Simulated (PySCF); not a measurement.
**GeH2 (SMILES [GeH2]): B3LYP/STO-6G**

What is the energy change on altering one bond length of GeH2 at B3LYP/STO-6G? The job is set up through a Python script.

Program for the calculation: PySCF 2.14.0.

14 further runs of the same task are left out: 1 that didn't finish, 13 set aside as unsound or not needed.

## 1. The molecule

The species is GeH2 (3 atoms), meant as a singlet with charge 0. As SMILES, `[GeH2]`. The coordinates come from a PBE0-D4/def2-TZVP relaxation.

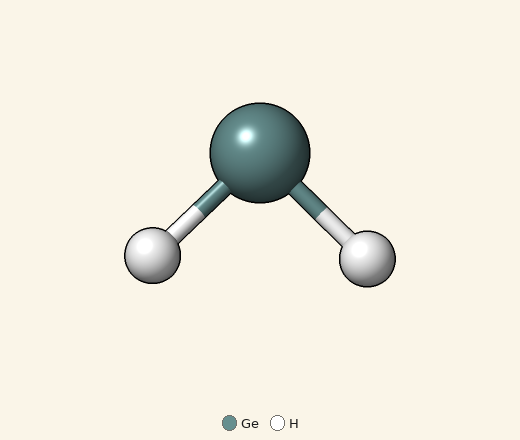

The structure, seen from a chosen angle (germanium teal, hydrogen white).

## 2. The energy at B3LYP/STO-6G

run.py reads:

```python
# [GeH2]
from pyscf import gto, dft

molecule = gto.M(
    atom='Ge -0.570100 0.405100 -0.263700; H 0.783000 0.743600 0.509000; H -0.212900 -1.148700 -0.245300',
    verbose=3,
    charge=0,
    spin=0,
    max_memory=1860,
    basis='sto-6g',
)

ks = dft.RKS(molecule, xc='b3lyp')
ks.grids.level = 5
ks.conv_tol = 1e-10
ks.kernel()
if not ks.converged:
    ks = ks.newton().run(ks.mo_coeff, ks.mo_occ)

e_tot = ks.e_tot
print('Final energy', e_tot)
```

Launch:

```sh
$ OMP_NUM_THREADS=1 python run.py
```

Output:

```text
converged SCF energy = -2066.70654939282
Final energy -2066.706549392822
```

Wall time 2.5 s (1 thread of Arm Neoverse V1, shared host); peak memory 0.18 GiB.

## 3. The distorted shape at the same level

calc.py reads:

```python
from pyscf import gto, dft

mol = gto.M(
    atom='''
Ge  -0.840689   0.337408  -0.418222
H    0.783000   0.743600   0.509000
H   -0.483489  -1.216392  -0.399822
''',
    verbose=3,
    max_memory=1860,
    basis='sto-6g',
    spin=0,
)

mf = dft.RKS(mol)
mf.xc = 'b3lyp'
mf.grids.level = 5
mf.conv_tol = 1e-10
mf.kernel()
if not mf.converged:
    mf = mf.newton().run(mf.mo_coeff, mf.mo_occ)

e_final = mf.e_tot
print('E(%s) = %.9f' % ('B3LYP', e_final))
```

Launch:

```sh
$ OMP_NUM_THREADS=1 python calc.py
```

Output:

```text
converged SCF energy = -2066.66623734997
E(B3LYP) = -2066.666237350
```

Wall time 3.3 s (1 thread of Arm Neoverse V1, shared host); peak memory 0.18 GiB.

## 4. Outcome

At B3LYP/STO-6G:

```
                                                          quantity           value
                                         first shape: total energy  -2066.70655 Eh
                                        first shape: dipole moment          0.37 D
                                          first shape: HOMO energy        -3.18 eV
                                          first shape: LUMO energy        -0.09 eV
                                        first shape: HOMO–LUMO gap         3.09 eV
                                     distorted shape: total energy  -2066.66624 Eh
                                    distorted shape: dipole moment          0.44 D
                                      distorted shape: HOMO energy        -2.92 eV
                                      distorted shape: LUMO energy        -0.12 eV
                                    distorted shape: HOMO–LUMO gap         2.80 eV
energy change with the Ge1–H2 bond stretched from 1.595 to 1.913 Å        1.097 eV
```

In words: With the Ge1–H2 bond stretched from 1.595 to 1.913 Å the energy rises by 1.10 eV (25 kcal/mol). The first shape isn't relaxed at this level, so the change isn't measured from a minimum. The minimal basis adds a large error of its own. Mulliken charges (distorted shape) run from -0.17 on H2 to +0.32 on Ge1.
